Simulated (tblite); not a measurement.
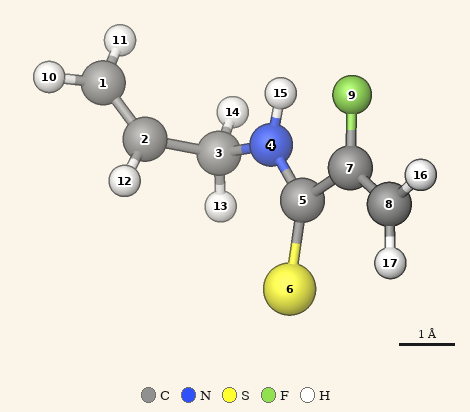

**Figure 1.** The structure as given in the input (ball-and-stick view, seen at a tilt; atoms are numbered from 1 in the order of the input). Bond lengths as drawn: C–C 1.32 to 1.51 Å, C–F 1.34 Å, C–H 1.07 to 1.10 Å, C–N 1.40 to 1.45 Å, C–S 1.67 Å and H–N 1.01 Å.

# Run report: C6H8FNS, geometry relaxation

System: C6H8FNS, SMILES C=CCNC(=S)C(=C)F.
Method: GFN2-xTB geometry optimisation, gas phase (tblite 0.8.0).

### Input file
```
{"job": {"xc": "GFN2-xTB", "basis": "xTB", "kind": "relax"}, "charge": 0, "multiplicity": 1}
C     -3.183800     0.393400     0.483000
C     -2.049700    -0.272100     0.633900
C     -1.236100    -0.877000    -0.466700
N     -0.003300    -0.122800    -0.566700
C      1.233800    -0.468900    -0.021900
S      1.552000    -1.908800     0.772100
C      2.232600     0.635500    -0.281900
C      3.523100     0.654000     0.091700
F      1.740200     1.697200    -0.944300
H     -3.727900     0.794100     1.347300
H     -3.629700     0.562800    -0.498300
H     -1.660700    -0.428100     1.651300
H     -1.080000    -1.936600    -0.284400
H     -1.748600    -0.765800    -1.437100
H     -0.084700     0.799900    -0.974000
H      4.131100     1.508800    -0.141000
H      3.984800    -0.165100     0.627000
```

The first line tells a small driver script what to run in tblite; the rest is the geometry in Å.

Run on 1 CPU thread, shared host.

Launch command:
```bash
OMP_NUM_THREADS=1 python <driver script> task.json out
```

### What the program printed
```
step      E/eV     max force
  0    -755.24371    2.291
  1    -755.37940    1.115
  2    -755.41995    0.560
  3    -755.43869    0.377
  4    -755.44589    0.247
  5    -755.45190    0.240
  6    -755.45864    0.292
  7    -755.46665    0.233
  8    -755.47180    0.193
  9    -755.47566    0.184
 10    -755.47963    0.178
 11    -755.48550    0.215
 12    -755.49131    0.201
 13    -755.49732    0.149
 14    -755.50288    0.177
 15    -755.50769    0.196
 16    -755.51100    0.167
 17    -755.51305    0.098
 18    -755.51413    0.076
 19    -755.51484    0.062
 20    -755.51547    0.053
 21    -755.51588    0.042
 22    -755.51616    0.038
 23    -755.51639    0.036
 24    -755.51662    0.037
 25    -755.51682    0.028
 26    -755.51698    0.032
 27    -755.51710    0.035
 28    -755.51721    0.033
 29    -755.51732    0.026
 30    -755.51740    0.024
 31    -755.51747    0.020
 32    -755.51754    0.018
 33    -755.51760    0.025
 34    -755.51768    0.028
 35    -755.51777    0.028
 36    -755.51787    0.028
 37    -755.51801    0.035
 38    -755.51821    0.046
 39    -755.51850    0.058
 40    -755.51887    0.058
 41    -755.51923    0.044
 42    -755.51955    0.041
 43    -755.51987    0.054
 44    -755.52037    0.062
 45    -755.52115    0.080
 46    -755.52200    0.071
 47    -755.52267    0.062
 48    -755.52314    0.058
 49    -755.52347    0.082
 50    -755.52386    0.053
 51    -755.52445    0.078
 52    -755.52485    0.090
 53    -755.52532    0.074
 54    -755.52582    0.062
 55    -755.52624    0.054
 56    -755.52648    0.042
 57    -755.52666    0.034
 58    -755.52680    0.039
 59    -755.52696    0.050
 60    -755.52708    0.037
 61    -755.52720    0.021
 62    -755.52726    0.019
 63    -755.52735    0.015
 64    -755.52740    0.014
 65    -755.52743    0.012
 66    -755.52746    0.011
 67    -755.52747    0.008
 68    -755.52749    0.009
 69    -755.52749    0.006
 70    -755.52750    0.006
 71    -755.52750    0.005
 72    -755.52751    0.009
 73    -755.52752    0.009
 74    -755.52752    0.009
 75    -755.52754    0.009
 76    -755.52755    0.011
 77    -755.52757    0.014
 78    -755.52758    0.013
 79    -755.52759    0.009
 80    -755.52760    0.008
 81    -755.52761    0.012
 82    -755.52762    0.012
 83    -755.52763    0.008
 84    -755.52764    0.009
 85    -755.52765    0.009
 86    -755.52767    0.017
 87    -755.52769    0.018
 88    -755.52772    0.016
 89    -755.52774    0.014
 90    -755.52778    0.015
 91    -755.52782    0.018
 92    -755.52785    0.011
 93    -755.52787    0.011
 94    -755.52789    0.011
 95    -755.52791    0.014
 96    -755.52794    0.017
 97    -755.52797    0.014
 98    -755.52798    0.008
 99    -755.52800    0.011
100    -755.52801    0.013
101    -755.52803    0.011
102    -755.52804    0.012
103    -755.52806    0.009
104    -755.52806    0.009
105    -755.52807    0.008
106    -755.52808    0.009
107    -755.52809    0.006
108    -755.52809    0.007
109    -755.52810    0.008
110    -755.52811    0.010
111    -755.52812    0.012
112    -755.52814    0.011
113    -755.52816    0.011
114    -755.52818    0.013
115    -755.52822    0.016
116    -755.52829    0.024
117    -755.52838    0.029
118    -755.52849    0.025
119    -755.52859    0.032
120    -755.52864    0.025
121    -755.52869    0.016
122    -755.52875    0.016
123    -755.52879    0.016
124    -755.52882    0.012
125    -755.52884    0.011
126    -755.52886    0.009
127    -755.52888    0.009
128    -755.52889    0.007
129    -755.52890    0.007
130    -755.52891    0.006
131    -755.52891    0.006
132    -755.52892    0.007
133    -755.52892    0.007
134    -755.52892    0.005
135    -755.52893    0.004
136    -755.52893    0.005
137    -755.52893    0.006
138    -755.52894    0.005
139    -755.52894    0.005
140    -755.52894    0.007
141    -755.52895    0.010
142    -755.52896    0.011
143    -755.52898    0.011
144    -755.52899    0.012
145    -755.52900    0.011
146    -755.52901    0.007
147    -755.52902    0.009
148    -755.52903    0.008
149    -755.52904    0.008
150    -755.52905    0.009
151    -755.52906    0.008
152    -755.52907    0.006
153    -755.52907    0.005
154    -755.52907    0.004
155    -755.52908    0.005
156    -755.52908    0.003
```

### Trajectory as extended XYZ (Å, eV, eV/Å), 12 frames, from step=0 to step=156
```
17
Properties=species:S:1:pos:R:3:forces:R:3 step=0 energy=-755.24371
C    -3.1838    0.3934    0.4830   -0.1720   0.1190   0.0730
C    -2.0497   -0.2721    0.6339   -0.4860  -0.1090   0.8170
C    -1.2361   -0.8770   -0.4667   -0.1600   0.6320  -0.3890
N    -0.0033   -0.1228   -0.5667    1.8150  -1.1350   0.8160
C     1.2338   -0.4689   -0.0219   -1.1070   0.9070  -0.8260
S     1.5520   -1.9088    0.7721   -0.1990   1.3490  -0.7160
C     2.2326    0.6355   -0.2819    0.7160  -1.4990   1.0020
C     3.5231    0.6540    0.0917   -0.8270  -0.2340  -0.1240
F     1.7402    1.6972   -0.9443   -0.1460   0.2010  -0.1430
H    -3.7279    0.7941    1.3473    0.3150  -0.1960  -0.5750
H    -3.6297    0.5628   -0.4983    0.1560  -0.0540   0.3940
H    -1.6607   -0.4281    1.6513   -0.0380   0.0740  -0.5730
H    -1.0800   -1.9366   -0.2844    0.4200  -0.0450   0.1180
H    -1.7486   -0.7658   -1.4371    0.0000  -0.0570   0.2270
H    -0.0847    0.7999   -0.9740   -0.0290  -0.1380   0.0840
H     4.1311    1.5088   -0.1410    0.0340   0.0130  -0.0170
H     3.9848   -0.1651    0.6270   -0.2930   0.1720  -0.1670
17
Properties=species:S:1:pos:R:3:forces:R:3 step=14 energy=-755.50288
C    -3.1657    0.3705    0.4882   -0.0830   0.0400  -0.0210
C    -2.0403   -0.2915    0.6718   -0.1190  -0.0610   0.0800
C    -1.2150   -0.8534   -0.4481   -0.0050  -0.0610   0.0490
N    -0.0144   -0.0724   -0.6056   -0.0270   0.0090  -0.1050
C     1.1807   -0.3814   -0.0885    0.0160   0.0340  -0.0050
S     1.5323   -1.7848    0.7057   -0.1060   0.0610  -0.0670
C     2.2166    0.6282   -0.2843    0.0670   0.0080   0.0390
C     3.4789    0.5878    0.1090    0.0790   0.0080   0.0270
F     1.7930    1.7398   -0.9431   -0.1210   0.0860  -0.0970
H    -3.7330    0.7863    1.3043    0.0440  -0.0400   0.0020
H    -3.5817    0.5182   -0.4955    0.0020   0.0070  -0.0210
H    -1.6399   -0.4397    1.6636    0.0680   0.0210   0.0230
H    -0.8978   -1.8737   -0.2296   -0.0270  -0.1260   0.0960
H    -1.7850   -0.8434   -1.3798    0.0540   0.0560  -0.0590
H    -0.1299    0.8461   -1.0131    0.0060   0.0180   0.0040
H     4.1229    1.4172   -0.1055    0.1450   0.0560   0.0150
H     3.8713   -0.2533    0.6404    0.0080  -0.1140   0.0410
17
Properties=species:S:1:pos:R:3:forces:R:3 step=28 energy=-755.51721
C    -3.1706    0.3607    0.4882   -0.0040  -0.0190   0.0060
C    -2.0434   -0.2974    0.6787    0.0070  -0.0100  -0.0140
C    -1.2097   -0.8600   -0.4382   -0.0030  -0.0080   0.0000
N    -0.0226   -0.0571   -0.6232   -0.0100  -0.0010  -0.0010
C     1.1785   -0.3470   -0.1066   -0.0130   0.0020  -0.0050
S     1.5126   -1.7544    0.6860    0.0030  -0.0020   0.0030
C     2.2257    0.6564   -0.2962    0.0070   0.0030   0.0020
C     3.4842    0.5809    0.1126    0.0020  -0.0010   0.0000
F     1.8052    1.7691   -0.9595    0.0060  -0.0010  -0.0010
H    -3.7366    0.7702    1.3069   -0.0070   0.0010  -0.0020
H    -3.5835    0.5034   -0.4980   -0.0080  -0.0040   0.0140
H    -1.6299   -0.4321    1.6689   -0.0120   0.0190  -0.0150
H    -0.8828   -1.8751   -0.1942   -0.0020   0.0090  -0.0030
H    -1.7730   -0.8669   -1.3757    0.0080   0.0010   0.0210
H    -0.1642    0.8597   -1.0260    0.0290   0.0150   0.0000
H     4.1776    1.3808   -0.0723    0.0010  -0.0050  -0.0010
H     3.8255   -0.2906    0.6386   -0.0030   0.0000  -0.0030
17
Properties=species:S:1:pos:R:3:forces:R:3 step=42 energy=-755.51955
C    -3.2105    0.3292    0.4910   -0.0110  -0.0390   0.0060
C    -2.0507   -0.2743    0.6684    0.0020   0.0120   0.0170
C    -1.2032   -0.8329   -0.4385   -0.0100   0.0030  -0.0080
N    -0.0129   -0.0344   -0.6186   -0.0060   0.0100   0.0160
C     1.1857   -0.3395   -0.1054    0.0020   0.0100  -0.0020
S     1.5074   -1.7509    0.6861   -0.0020   0.0180  -0.0060
C     2.2422    0.6542   -0.2989   -0.0040  -0.0020  -0.0050
C     3.4995    0.5650    0.1100   -0.0040  -0.0130   0.0010
F     1.8294    1.7669   -0.9662    0.0240   0.0130   0.0010
H    -3.7712    0.7259    1.3201   -0.0080  -0.0020  -0.0130
H    -3.6628    0.4340   -0.4821    0.0310  -0.0030  -0.0100
H    -1.6233   -0.3697    1.6564    0.0290   0.0190   0.0200
H    -0.8701   -1.8438   -0.1853   -0.0340  -0.0190   0.0010
H    -1.7581   -0.8485   -1.3789   -0.0190  -0.0010  -0.0300
H    -0.1377    0.8808   -1.0309   -0.0040   0.0000   0.0090
H     4.2080    1.3516   -0.0738   -0.0130  -0.0030  -0.0050
H     3.8213   -0.3131    0.6367    0.0260  -0.0040   0.0090
17
Properties=species:S:1:pos:R:3:forces:R:3 step=56 energy=-755.52648
C    -3.3046    0.2108    0.5041   -0.0200   0.0000   0.0010
C    -2.0591   -0.1924    0.6636    0.0100  -0.0330   0.0050
C    -1.2033   -0.7457   -0.4391   -0.0010   0.0170   0.0010
N     0.0031    0.0312   -0.6047    0.0080   0.0050   0.0060
C     1.1959   -0.3116   -0.1009    0.0120  -0.0050   0.0000
S     1.4724   -1.7348    0.6866    0.0130  -0.0040   0.0100
C     2.2915    0.6380   -0.2993    0.0070   0.0010  -0.0160
C     3.5473    0.5072    0.1051   -0.0040  -0.0100  -0.0110
F     1.9313    1.7621   -0.9787   -0.0420   0.0000   0.0020
H    -3.8923    0.5848    1.3247    0.0190   0.0100  -0.0020
H    -3.7995    0.1688   -0.4529    0.0110  -0.0120  -0.0050
H    -1.5748   -0.1469    1.6294   -0.0020   0.0140   0.0070
H    -0.8933   -1.7665   -0.1867   -0.0090   0.0250  -0.0060
H    -1.7546   -0.7526   -1.3832    0.0200   0.0000  -0.0070
H    -0.0970    0.9486   -1.0182   -0.0020   0.0060   0.0010
H     4.2755    1.2711   -0.0990   -0.0060  -0.0100   0.0100
H     3.8545   -0.3717    0.6393   -0.0150  -0.0030   0.0050
17
Properties=species:S:1:pos:R:3:forces:R:3 step=70 energy=-755.52750
C    -3.3228    0.1803    0.5070    0.0000  -0.0010  -0.0020
C    -2.0620   -0.1743    0.6618   -0.0010   0.0040  -0.0010
C    -1.2010   -0.7226   -0.4386   -0.0030  -0.0020   0.0020
N     0.0085    0.0489   -0.5950   -0.0020   0.0000  -0.0020
C     1.2002   -0.3068   -0.0985   -0.0020   0.0000  -0.0010
S     1.4690   -1.7316    0.6889    0.0020  -0.0010  -0.0010
C     2.2998    0.6358   -0.3039   -0.0020   0.0000   0.0020
C     3.5541    0.4926    0.0995    0.0040   0.0000   0.0000
F     1.9399    1.7610   -0.9815    0.0000  -0.0020   0.0060
H    -3.9130    0.5569    1.3243    0.0040   0.0010   0.0000
H    -3.8239    0.0938   -0.4436   -0.0020   0.0000  -0.0010
H    -1.5692   -0.0861    1.6204    0.0010   0.0020   0.0000
H    -0.8961   -1.7451   -0.1888    0.0010  -0.0020   0.0000
H    -1.7451   -0.7252   -1.3868    0.0020  -0.0040   0.0010
H    -0.0840    0.9665   -1.0098   -0.0020   0.0040   0.0020
H     4.2926    1.2470   -0.1006    0.0000  -0.0030   0.0000
H     3.8459   -0.3908    0.6355    0.0000   0.0040  -0.0030
17
Properties=species:S:1:pos:R:3:forces:R:3 step=85 energy=-755.52765
C    -3.3268    0.1771    0.5043    0.0080  -0.0020  -0.0010
C    -2.0631   -0.1680    0.6572    0.0020   0.0030   0.0000
C    -1.2003   -0.7230   -0.4381    0.0020  -0.0030  -0.0020
N     0.0089    0.0494   -0.5943   -0.0040   0.0010   0.0030
C     1.2007   -0.3071   -0.0982   -0.0050   0.0000  -0.0020
S     1.4709   -1.7355    0.6821    0.0030  -0.0010  -0.0020
C     2.2999    0.6368   -0.2993   -0.0020   0.0020  -0.0010
C     3.5561    0.4892    0.0965    0.0000  -0.0010   0.0020
F     1.9385    1.7677   -0.9660   -0.0050   0.0010  -0.0020
H    -3.9136    0.5607    1.3206   -0.0040   0.0010   0.0030
H    -3.8333    0.0759   -0.4417   -0.0010  -0.0020  -0.0080
H    -1.5665   -0.0642    1.6122   -0.0020   0.0020   0.0070
H    -0.8939   -1.7435   -0.1821   -0.0030   0.0000   0.0020
H    -1.7412   -0.7327   -1.3882   -0.0010   0.0010   0.0030
H    -0.0872    0.9717   -0.9979    0.0050  -0.0010  -0.0040
H     4.2949    1.2433   -0.1030    0.0010   0.0040   0.0030
H     3.8489   -0.3975    0.6259    0.0050  -0.0070  -0.0020
17
Properties=species:S:1:pos:R:3:forces:R:3 step=99 energy=-755.52800
C    -3.3295    0.1813    0.4934   -0.0060   0.0090  -0.0020
C    -2.0647   -0.1551    0.6559   -0.0010  -0.0030   0.0020
C    -1.1994   -0.7298   -0.4270    0.0020   0.0050   0.0030
N     0.0094    0.0415   -0.5890    0.0040   0.0000  -0.0050
C     1.2051   -0.3165   -0.1036    0.0010   0.0000  -0.0010
S     1.4869   -1.7552    0.6535    0.0020   0.0030  -0.0050
C     2.2971    0.6390   -0.2907   -0.0010  -0.0030   0.0020
C     3.5584    0.4882    0.0875   -0.0010  -0.0010   0.0000
F     1.9204    1.7873   -0.9181    0.0020   0.0010   0.0000
H    -3.9193    0.5820    1.2995   -0.0010  -0.0050  -0.0020
H    -3.8335    0.0575   -0.4517    0.0030  -0.0020   0.0050
H    -1.5693   -0.0274    1.6089   -0.0070  -0.0030   0.0020
H    -0.8937   -1.7464   -0.1555   -0.0030  -0.0010   0.0040
H    -1.7386   -0.7531   -1.3778    0.0040  -0.0040  -0.0020
H    -0.0900    0.9663   -0.9862    0.0030   0.0020   0.0030
H     4.2896    1.2547   -0.0917   -0.0010   0.0020  -0.0060
H     3.8642   -0.4139    0.5827   -0.0010  -0.0030   0.0030
17
Properties=species:S:1:pos:R:3:forces:R:3 step=113 energy=-755.52816
C    -3.3429    0.1728    0.4857    0.0060  -0.0010   0.0000
C    -2.0724   -0.1388    0.6530    0.0030  -0.0010   0.0020
C    -1.1981   -0.7225   -0.4174    0.0080  -0.0020   0.0020
N     0.0119    0.0469   -0.5797    0.0010   0.0030   0.0020
C     1.2103   -0.3187   -0.1069   -0.0010  -0.0020   0.0030
S     1.4966   -1.7678    0.6280    0.0010  -0.0060   0.0020
C     2.3019    0.6385   -0.2864   -0.0020   0.0010  -0.0060
C     3.5661    0.4809    0.0791   -0.0030  -0.0010   0.0010
F     1.9217    1.7967   -0.8930    0.0010   0.0060  -0.0050
H    -3.9380    0.5769    1.2858   -0.0090   0.0000  -0.0030
H    -3.8449    0.0214   -0.4561   -0.0040   0.0050  -0.0010
H    -1.5798    0.0126    1.6039   -0.0030   0.0050   0.0050
H    -0.8930   -1.7349   -0.1293    0.0000  -0.0060  -0.0090
H    -1.7307   -0.7604   -1.3718    0.0080  -0.0010   0.0050
H    -0.0860    0.9755   -0.9685   -0.0080   0.0040   0.0020
H     4.2960    1.2498   -0.0957    0.0000  -0.0010  -0.0010
H     3.8745   -0.4283    0.5594    0.0030  -0.0030   0.0010
17
Properties=species:S:1:pos:R:3:forces:R:3 step=127 energy=-755.52888
C    -3.3747    0.1713    0.4380   -0.0070   0.0050  -0.0030
C    -2.1062   -0.1146    0.6592    0.0050   0.0020  -0.0010
C    -1.1895   -0.7227   -0.3602   -0.0020   0.0030   0.0030
N     0.0125    0.0608   -0.5106   -0.0040   0.0000   0.0010
C     1.2304   -0.3321   -0.1172    0.0070   0.0040   0.0010
S     1.5491   -1.8226    0.5141    0.0000  -0.0060   0.0050
C     2.3135    0.6365   -0.2857    0.0030   0.0030   0.0010
C     3.5875    0.4703    0.0393    0.0030   0.0030  -0.0010
F     1.9140    1.8182   -0.8320   -0.0050   0.0030   0.0010
H    -4.0038    0.5953    1.2013    0.0020  -0.0020  -0.0010
H    -3.8423   -0.0205   -0.5141    0.0010  -0.0020  -0.0010
H    -1.6501    0.0818    1.6201    0.0030  -0.0040   0.0010
H    -0.8765   -1.7205   -0.0322   -0.0040   0.0000  -0.0040
H    -1.6928   -0.8027   -1.3287   -0.0010  -0.0030   0.0020
H    -0.1006    1.0068   -0.8506   -0.0010  -0.0020   0.0000
H     4.3076    1.2513   -0.1220    0.0050  -0.0030  -0.0030
H     3.9151   -0.4562    0.4714   -0.0050  -0.0010  -0.0010
17
Properties=species:S:1:pos:R:3:forces:R:3 step=141 energy=-755.52895
C    -3.3743    0.1738    0.4345    0.0090  -0.0010  -0.0040
C    -2.1071   -0.1156    0.6598   -0.0070   0.0030   0.0020
C    -1.1891   -0.7250   -0.3574    0.0030   0.0010  -0.0020
N     0.0124    0.0595   -0.5072    0.0040   0.0010   0.0060
C     1.2311   -0.3315   -0.1144    0.0010  -0.0010  -0.0020
S     1.5527   -1.8230    0.5137   -0.0020   0.0030   0.0030
C     2.3123    0.6395   -0.2833    0.0010  -0.0010  -0.0010
C     3.5877    0.4711    0.0353    0.0000  -0.0020  -0.0030
F     1.9089    1.8224   -0.8239    0.0020   0.0010   0.0030
H    -4.0051    0.5996    1.1953    0.0010  -0.0030   0.0000
H    -3.8384   -0.0175   -0.5195   -0.0010   0.0010   0.0010
H    -1.6526    0.0789    1.6219   -0.0020  -0.0010   0.0000
H    -0.8762   -1.7225   -0.0287   -0.0010  -0.0010   0.0020
H    -1.6907   -0.8064   -1.3264   -0.0050  -0.0020  -0.0030
H    -0.1023    1.0058   -0.8456   -0.0020   0.0010  -0.0010
H     4.3102    1.2495   -0.1265   -0.0010   0.0040  -0.0020
H     3.9135   -0.4583    0.4625    0.0020  -0.0030   0.0010
17
Properties=species:S:1:pos:R:3:forces:R:3 step=156 energy=-755.52908
C    -3.3817    0.1717    0.4213   -0.0020  -0.0010   0.0010
C    -2.1162   -0.1139    0.6603    0.0020   0.0000  -0.0010
C    -1.1869   -0.7234   -0.3465   -0.0010   0.0000   0.0000
N     0.0132    0.0645   -0.4896    0.0000   0.0010   0.0000
C     1.2339   -0.3290   -0.1053   -0.0010   0.0000   0.0020
S     1.5568   -1.8223    0.5177    0.0010   0.0010   0.0000
C     2.3153    0.6412   -0.2774    0.0000   0.0000  -0.0010
C     3.5955    0.4654    0.0173    0.0000  -0.0010  -0.0010
F     1.9073    1.8324   -0.7961    0.0000  -0.0010   0.0000
H    -4.0214    0.5960    1.1754    0.0000   0.0000   0.0000
H    -3.8361   -0.0224   -0.5367    0.0010   0.0000   0.0000
H    -1.6726    0.0832    1.6269    0.0000   0.0000  -0.0010
H    -0.8739   -1.7187   -0.0113    0.0010   0.0010  -0.0010
H    -1.6810   -0.8105   -1.3192    0.0010  -0.0010   0.0010
H    -0.1028    1.0111   -0.8270    0.0010   0.0000   0.0010
H     4.3165    1.2450   -0.1473   -0.0020  -0.0010   0.0020
H     3.9270   -0.4698    0.4274   -0.0010   0.0010  -0.0010
```

### Results in brief

| quantity | value |
| --- | --- |
| outcome | converged |
| total energy | −755.5291 eV |
| wall time | 0.83 s |
| peak memory | 0.18 GiB |

Hardware used: one thread of Intel Xeon 6975P-C. The machine was shared with other jobs.
